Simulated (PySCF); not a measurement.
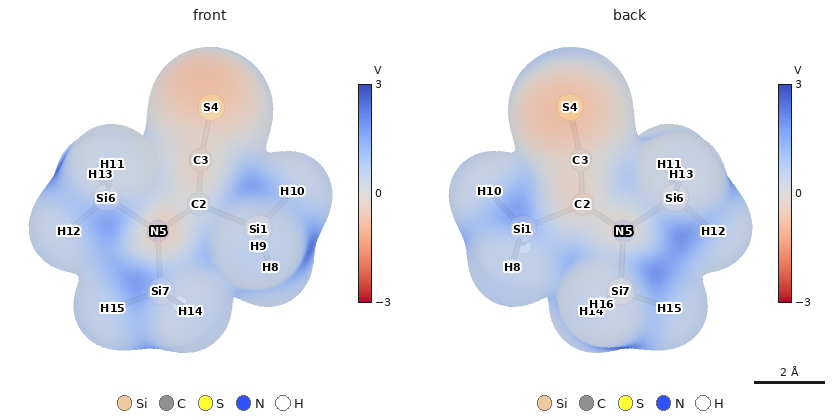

Figure 1: C2H9NSSi3 (SMILES [SiH3]C(=C=S)N([SiH3])[SiH3]). The molecular electrostatic potential painted on the density surface at 0.004 e/bohr³, seen from the front and from behind; red is negative and blue positive.

Geometry: GFN2-xTB.

Method: PBE0/def2-SVPD, SCF density, gas phase (PySCF 2.14.0).

The calculation's input:

```
{"job": {"kind": "uv", "xc": "PBE0", "basis": "def2-SVPD", "nstates": 8, "ntriplets": 3}, "charge": 0, "multiplicity": 1}
Si     2.024416    -0.936563     0.471622
C      0.745983     0.327298    -0.145090
C      1.314579     1.402592    -0.604598
S      2.202606     2.585107    -1.129112
N     -0.635098     0.124539    -0.014878
Si    -1.583913     1.585838    -0.183602
Si    -1.276545    -1.490584     0.073634
H      1.852505    -2.191383    -0.265516
H      1.822587    -1.149091     1.907247
H      3.352071    -0.380123     0.226833
H     -1.026073     2.554248     0.759920
H     -2.954479     1.221393     0.147729
H     -1.478288     2.077397    -1.559063
H     -0.714851    -2.162516     1.249712
H     -2.718880    -1.327096     0.198725
H     -0.934218    -2.232111    -1.144972
```

Command:

```sh
OMP_NUM_THREADS=1 python probes_run.py task.json out
```

Where is the surface potential most negative and most positive?

Answer. The most negative region (about −0.8 V) lies over S4, the most positive (about +2.4 V) over Si1, Si6 and Si7.

Timing: the TDDFT PBE0/def2-SVPD run behind this (16 atoms in its input) needed 54 s of wall time on one thread of Arm Neoverse V2, with a peak memory of 0.96 GiB. The host was shared with other jobs.
